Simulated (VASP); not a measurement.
# A VASP study of CsNi (AM05): structure first, properties next, part 3 of 4

What structure does CsNi take at this level, and what are its properties? The cell is generated by rule, not measured, and may not be a known phase. Left out of this account: 1 further run (elastic: elastic constants of a metal on too coarse a mesh).

VASP 6.6.1, plane waves and PAW; the level of theory is named at each step.

Still holding for the runs below: The k-mesh is coarse for a metal.

So far. Step 4 (Second relaxation): It ends with forces that vanish by symmetry and a pressure of 0.02 GPa. Step 5 (Density, ELF and potential (AM05)): In this run the pressure is 0.01 GPa, small enough to go on. The relaxed cell has a = 3.367, c = 5.255 Å (conventional setting).

## Step 6: Band structure (AM05)

Level of this step: AM05, spin-polarised from a ferromagnetic start (one magnetic atom a cell); plane waves and PAW (Cs_sv, Ni); invented cell (VASP).

The mesh alone shows little of the dispersion and can miss band extrema, so KPOINTS_OPT adds a path through the symmetry points after the self-consistent cycle.

File INCAR:

```
SYSTEM = CsNi
PREC = Accurate
ENCUT = 400
EDIFF = 1E-06
NELM = 100
ISMEAR = 0
SIGMA = 0.05
LREAL = .FALSE.
ALGO = Normal
GGA = AM
NBANDS = 22
ISPIN = 2
MAGMOM = 0 1
LMAXMIX = 4
LORBIT = 11
LWAVE = .FALSE.
LCHARG = .FALSE.
```

File POSCAR:

```
CsNi
1.0
    3.3669874878      0.0000000000      0.0000000000
   -1.6834937439      2.9158967003      0.0000000000
    0.0000000000      0.0000000000      5.2547366301
Cs Ni
1 1
Direct
    0.0000000000      0.0000000000      0.5000000000
    0.0000000000      0.0000000000      0.0000000000
```

File KPOINTS:

```
Automatic mesh
0
Gamma
8 8 4
0 0 0
```

File KPOINTS_OPT:

```
Line mode
16
Line-mode
Reciprocal
  0.00000000   0.00000000   0.00000000 GAMMA
  0.50000000   0.00000000   0.00000000 M

  0.50000000   0.00000000   0.00000000 M
  0.33333333   0.33333333   0.00000000 K

  0.33333333   0.33333333   0.00000000 K
  0.00000000   0.00000000   0.00000000 GAMMA

  0.00000000   0.00000000   0.00000000 GAMMA
  0.00000000   0.00000000   0.50000000 A

  0.00000000   0.00000000   0.50000000 A
  0.50000000   0.00000000   0.50000000 L

  0.50000000   0.00000000   0.50000000 L
  0.33333333   0.33333333   0.50000000 H

  0.33333333   0.33333333   0.50000000 H
  0.00000000   0.00000000   0.50000000 A

  0.50000000   0.00000000   0.50000000 L
  0.50000000   0.00000000   0.00000000 M

  0.33333333   0.33333333   0.00000000 K
  0.33333333   0.33333333   0.50000000 H
```

Potentials, in the order of the species: Cs_sv and Ni (PBE family, release 64).

Started as:

```bash
mpirun -np 1 vasp_std
```

Log:

```text
[... set-up lines as in an earlier step ...]
 entering main loop
       N       E                     dE             d eps       ncg     rms          rms(c)
DAV:   1     0.109398571804E+03    0.10940E+03   -0.66602E+03  2672   0.680E+02
DAV:   2     0.435730219847E+01   -0.10504E+03   -0.94917E+02  2894   0.178E+02
DAV:   3    -0.394994824862E+01   -0.83073E+01   -0.81260E+01  3236   0.546E+01
DAV:   4    -0.407134885607E+01   -0.12140E+00   -0.12129E+00  2996   0.644E+00
DAV:   5    -0.407374926073E+01   -0.24004E-02   -0.24003E-02  3302   0.967E-01    0.544E+00
DAV:   6    -0.489157986363E+01   -0.81783E+00   -0.47601E+00  3072   0.244E+01    0.104E+01
DAV:   7    -0.378602327925E+01    0.11056E+01   -0.20403E+00  3162   0.156E+01    0.237E+00
DAV:   8    -0.376610857498E+01    0.19915E-01   -0.26681E-01  3582   0.367E+00    0.148E+00
DAV:   9    -0.374903550699E+01    0.17073E-01   -0.67432E-02  3494   0.226E+00    0.770E-01
DAV:  10    -0.375151316936E+01   -0.24777E-02   -0.26141E-03  3560   0.339E-01    0.488E-01
DAV:  11    -0.375321572813E+01   -0.17026E-02   -0.42562E-03  3294   0.454E-01    0.207E-01
DAV:  12    -0.375336520103E+01   -0.14947E-03   -0.11705E-03  3362   0.250E-01    0.416E-02
DAV:  13    -0.375338891555E+01   -0.23715E-04   -0.79653E-05  3342   0.622E-02    0.163E-02
DAV:  14    -0.375339202031E+01   -0.31048E-05   -0.91580E-06  3256   0.217E-02    0.828E-03
DAV:  15    -0.375339199538E+01    0.24935E-07   -0.89858E-07  2350   0.828E-03
   1 F= -.37533920E+01 E0= -.37524764E+01  d E =-.183128E-02  mag=     0.0013
 Start KPOINTS_OPT (optional k-point list driver)
k-point batch [1-30\144]
       N       E                     dE             ncg
DAV:   1     0.229922431908E+04   -0.11230E+05     2656
DAV:   2    -0.898254909831E+03   -0.31975E+04     2862
DAV:   3    -0.114827561031E+04   -0.25002E+03     3268
DAV:   4    -0.115174657313E+04   -0.34710E+01     3096
DAV:   5    -0.115181902185E+04   -0.72449E-01     3274
DAV:   6    -0.115182274771E+04   -0.37259E-02     3650
DAV:   7    -0.115182279749E+04   -0.49784E-04     3362
DAV:   8    -0.115182279901E+04   -0.15194E-05     2410
DAV:   9    -0.115182279911E+04   -0.92804E-07     2196
[...]
k-point batch [121-144\144]
       N       E                     dE             ncg
DAV:   1     0.539271680894E+04   -0.13612E+05     2128
DAV:   2     0.293254479284E+04   -0.24602E+04     2434
DAV:   3     0.274649459575E+04   -0.18605E+03     2592
DAV:   4     0.274386510772E+04   -0.26295E+01     2406
DAV:   5     0.274380686054E+04   -0.58247E-01     2634
DAV:   6     0.274380368826E+04   -0.31723E-02     2930
DAV:   7     0.274380365970E+04   -0.28564E-04     2646
DAV:   8     0.274380365834E+04   -0.13556E-05     1862
DAV:   9     0.274380365829E+04   -0.55502E-07     1794
```

It took 51 s on 1 MPI rank of Intel Xeon 6975P-C (Granite Rapids), shared host; peak memory 0.2 GiB.

From OUTCAR (step 6):

```text
   k-points           NKPTS =     30   k-points in BZ     NKDIM =     30   number of bands    NBANDS=     22

   NELECT =      19.0000    total number of electrons

 E-fermi :   4.5873

 spin component 1
 k-point     1 :       0.0000    0.0000    0.0000
  band No.  band energies     occupation
    ...
      6       2.8943      1.00000
      7       3.6980      1.00000
      8       3.6980      1.00000
      9       3.8814      1.00000
     10       3.8814      1.00000
     11       6.3610      0.00000
     12       9.0293      0.00000
     13       9.0293      0.00000
     14       9.9954      0.00000
     15      13.4069      0.00000
    ...

 k-point     2 :       0.1250    0.0000    0.0000
  band No.  band energies     occupation
    ...
      6       2.9851      1.00000
      7       3.5743      1.00000
      8       3.6779      1.00000
      9       3.8340      1.00000
     10       3.9487      1.00000
     11       7.0310      0.00000
     12       8.3731      0.00000
     13       9.4615      0.00000
     14       9.7128      0.00000
     15      13.2962      0.00000
    ...

  Total        0.0073723      0.0073723      0.0019661      0.0000000     -0.0000000      0.0000000
  in kB        0.2289554      0.2289554      0.0610600      0.0000000     -0.0000000      0.0000000
  external PRESSURE =       0.1729903 kB  Pullay stress =       0.0000000 kB

 POSITION                                       TOTAL-FORCE (eV/Angst)
 -----------------------------------------------------------------------------------
      0.00000      0.00000      2.62737         0.000000      0.000000      0.000000
      0.00000      0.00000      0.00000        -0.000000      0.000000      0.000000
 -----------------------------------------------------------------------------------
    total drift:                                0.000000     -0.000000     -0.000000

  FREE ENERGIE OF THE ION-ELECTRON SYSTEM (eV)
  ---------------------------------------------------
  free  energy   TOTEN  =        -3.7533919954 eV

  energy  without entropy=       -3.7515607105  energy(sigma->0) =       -3.75247635

[... 9 parts as in an earlier step ...]

[... 13 further parts left out ...]
```

Numbers from this step:

```yaml
bands: 22
pressure: 0.01730 GPa
```

Both spin channels agree. The electronic bands at the labelled points (eV, zero at the Fermi level; # counts the bands kept):

```csv
point,#4,#5,#6,#7,#8,#9,#10,#11
Γ,-1.69,-0.89,-0.89,-0.71,-0.71,1.77,4.44,4.44
M,-1.59,-1.49,-1.03,-0.23,0.59,1.39,1.40,2.36
K,-1.57,-1.48,-0.79,-0.79,1.77,3.21,3.21,3.28
Γ,-1.69,-0.89,-0.89,-0.71,-0.71,1.77,4.44,4.44
A,-0.71,-0.71,-0.69,-0.69,0.48,1.04,1.57,4.41
L,-1.17,-1.12,-0.79,-0.34,-0.23,0.33,3.41,3.96
H,-1.08,-1.01,-1.01,-0.43,1.02,1.02,4.43,4.44
A,-0.71,-0.71,-0.69,-0.69,0.48,1.04,1.57,4.41
jump to L,-1.17,-1.12,-0.79,-0.34,-0.23,0.33,3.41,3.96
M,-1.59,-1.49,-1.03,-0.23,0.59,1.39,1.40,2.36
jump to K,-1.57,-1.48,-0.79,-0.79,1.77,3.21,3.21,3.28
H,-1.08,-1.01,-1.01,-0.43,1.02,1.02,4.43,4.44
```

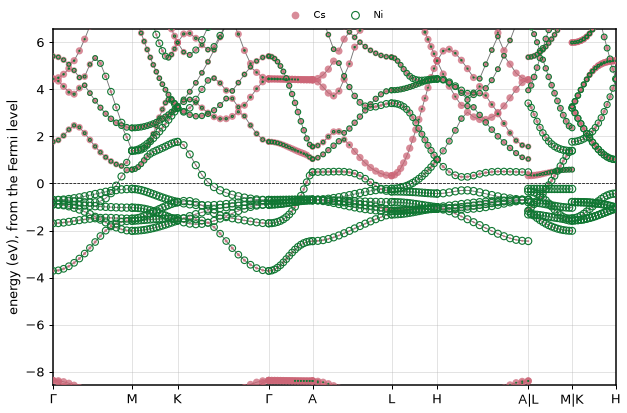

Electronic bands along the path; dots are coloured as in the legend, and their area grows with the weight.

There is no gap at this level.

Of the bands kept, 1 crosses the Fermi level on this path.

## Step 7: Density of states (AM05)

A density of states needs more k-points than a total energy; ISMEAR = -5 takes tetrahedra, and LORBIT projects the states on the PAW spheres. The mesh is finer than in the run before.

INCAR: that of step 6 with these lines changed.

```diff
@@ -5,3 +5,3 @@
 NELM = 100
-ISMEAR = 0
+ISMEAR = -5
 SIGMA = 0.05
@@ -17 +17,2 @@
 LCHARG = .FALSE.
+NEDOS = 2001
```

POSCAR is that of step 6.

File KPOINTS:

```
Automatic mesh
0
Gamma
11 11 6
0 0 0
```

Started as:

```bash
mpirun -np 1 vasp_std
```

Log:

```text
[... set-up lines as in an earlier step ...]
 entering main loop
       N       E                     dE             d eps       ncg     rms          rms(c)
DAV:   1     0.111056183891E+03    0.11106E+03   -0.67204E+03  5704   0.689E+02
DAV:   2     0.440333267418E+01   -0.10665E+03   -0.96720E+02  6204   0.178E+02
DAV:   3    -0.393379393217E+01   -0.83371E+01   -0.81826E+01  6930   0.551E+01
DAV:   4    -0.405244434625E+01   -0.11865E+00   -0.11868E+00  6470   0.643E+00
DAV:   5    -0.405485744519E+01   -0.24131E-02   -0.24137E-02  6928   0.973E-01    0.542E+00
DAV:   6    -0.484285606656E+01   -0.78800E+00   -0.50001E+00  6634   0.243E+01    0.105E+01
DAV:   7    -0.375425207324E+01    0.10886E+01   -0.20046E+00  6720   0.158E+01    0.179E+00
DAV:   8    -0.372046026275E+01    0.33792E-01   -0.15603E-01  8028   0.306E+00    0.120E+00
DAV:   9    -0.371401560691E+01    0.64447E-02   -0.42486E-02  7472   0.172E+00    0.317E-01
DAV:  10    -0.371386588879E+01    0.14972E-03   -0.15007E-03  7460   0.255E-01    0.144E-01
DAV:  11    -0.371385491556E+01    0.10973E-04   -0.55549E-04  7678   0.153E-01    0.818E-02
DAV:  12    -0.371386855563E+01   -0.13640E-04   -0.17156E-04  6402   0.100E-01    0.284E-02
DAV:  13    -0.371389165318E+01   -0.23098E-04   -0.22015E-05  6828   0.361E-02    0.179E-02
DAV:  14    -0.371389214904E+01   -0.49586E-06   -0.30803E-06  6342   0.121E-02
   1 F= -.37138921E+01 E0= -.37138921E+01  d E =0.000000E+00  mag=    -0.0003
 -----------------------------------------------------------------------------
|                                                                             |
|           W    W    AA    RRRRR   N    N  II  N    N   GGGG   !!!           |
|           W    W   A  A   R    R  NN   N  II  NN   N  G    G  !!!           |
|           W    W  A    A  R    R  N N  N  II  N N  N  G       !!!           |
|           W WW W  AAAAAA  RRRRR   N  N N  II  N  N N  G  GGG   !            |
|           WW  WW  A    A  R   R   N   NN  II  N   NN  G    G                |
|           W    W  A    A  R    R  N    N  II  N    N   GGGG   !!!           |
|                                                                             |
|     Tetrahedron method does not include variations of the Fermi             |
|     occupations, so forces and stress will be inaccurate. We suggest        |
|     using a different smearing scheme ISMEAR = 1 or 2 for metals in         |
|     relaxations.                                                            |
|                                                                             |
 -----------------------------------------------------------------------------
```

Run time: 32 s. Hardware: 1 MPI rank; peak memory 0.22 GiB.

From OUTCAR (step 7):

```text
   k-points           NKPTS =     64   k-points in BZ     NKDIM =     64   number of bands    NBANDS=     22

   NELECT =      19.0000    total number of electrons

 E-fermi :   4.5460

 spin component 1
 k-point     1 :       0.0000    0.0000    0.0000
  band No.  band energies     occupation
    ...
      6       2.9211      1.00000
      7       3.6990      1.00000
      8       3.6990      1.00000
      9       3.8220      1.00000
     10       3.8220      1.00000
     11       6.3812      0.00000
     12       9.0452      0.00000
     13       9.0452      0.00000
     14      10.0001      0.00000
     15      13.4188      0.00000
    ...

 k-point     2 :       0.0909   -0.0000    0.0000
  band No.  band energies     occupation
    ...
      6       2.9759      1.00000
      7       3.6331      1.00000
      8       3.6881      1.00000
      9       3.7960      1.00000
     10       3.8583      1.00000
     11       6.8274      0.00000
     12       8.5416      0.00000
     13       9.4110      0.00000
     14       9.7140      0.00000
     15      13.4485      0.00000
    ...

  Total       -0.0654826     -0.0654826      0.6289526      0.0000000      0.0000000      0.0000000
  in kB       -2.0336297     -2.0336297     19.5327720      0.0000000      0.0000000      0.0000000
  external PRESSURE =       5.1551709 kB  Pullay stress =       0.0000000 kB

  FREE ENERGIE OF THE ION-ELECTRON SYSTEM (eV)
  ---------------------------------------------------
  free  energy   TOTEN  =        -3.7138921490 eV

  energy  without entropy=       -3.7138921490  energy(sigma->0) =       -3.71389215

 magnetization (x)
# of ion       s       p       d       tot
------------------------------------------
    1        0.000   0.000   0.000   0.000
    2        0.000   0.000  -0.001  -0.001
--------------------------------------------------
tot          0.000   0.000  -0.001  -0.001

[... 7 parts as in an earlier step ...]

[... 15 further parts left out ...]
```

With tetrahedra the forces and stress of a metal are not exact derivatives of the energy.

Numbers from this step:

| Property | Result |
| --- | --- |
| SCF cycles | 14 |
| irreducible k-points | 64 |
| free energy (TOTEN) | -3.714 eV |
| Fermi energy | 4.546 eV |
| pressure | 0.5155 GPa |
| DOS at the Fermi level | 1.700 states/eV/cell |

The density of states has structure finer than the step of the table below, so its rows give means over 1 eV, whole bins alone (the curve runs from -12.0 to 7.98 eV). Peaks (eV: height): total -12.0: 3.10, -10.5: 3.89, -0.9: 14.8, 2.5: 2.82; Ni d -0.9: 12.7; Cs p -12.0: 2.14, -11.2: 1.51, -10.5: 2.83, -10.1: 2.42, -9.4: 1.50.

States under -12.0 eV and over 8.0 eV are left out; both spin channels agree and are summed. The density of states by energy, zero at the Fermi level; means over each step; values in states/eV/cell:

```csv
energy (eV),total,Ni d,Cs p
-11,1.61,0.0213,1.14
-10,2.01,0.0207,1.53
-9,1.10,0.00298,0.920
-8,0.106,3.1e-4,0.0928
-7,0,0,0
-6,0,0,0
-5,0,0,0
-4,0.00360,4.1e-5,2.7e-5
-3,0.209,0.0138,0.00539
-2,1.66,0.806,0.0237
-1,7.78,6.51,0.0471
0,2.22,1.61,0.0580
1,0.830,0.149,0.0131
2,1.67,0.169,0.0458
3,1.70,0.201,0.0738
4,1.73,0.113,0.0922
5,1.49,0.0818,0.0775
6,1.53,0.0584,0.0662
7,1.46,0.0493,0.0680
```

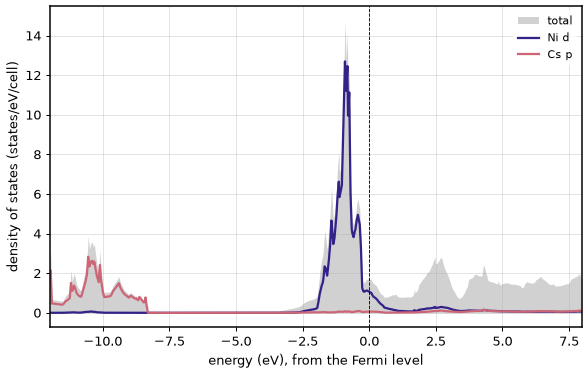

Density of states against energy.

The finer mesh and the other smearing move the Fermi level by -0.04 eV from the 8×8×4 run, a small shift, which tests the Fermi level alone. Of the states within 0.3 eV of the Fermi level, the largest shares in the PAW spheres are Ni d 63 %. The rest lies in smaller channels or between the spheres.

(Continued in part 4 of 4.)

[Lines on the potential files, build, host, timing and source positions are cut from VASP's logs without a mark.]

[Logs are printed without paths, hosts, clocks, repeated set-up lines and the standing remarks that a program may print on its own settings, such as how far it seeks lower states.]

[Hosts, paths, dates, database ids (printed as entryN), source tags and the programs' standing remarks are cut or masked in the printed files.]

[A measured line is paired with the nearest computed mode of its activity, which favours agreement.]

[In band tables of VASP the shares of atoms and orbitals are scaled to a sum of 1 inside the atoms' spheres.]
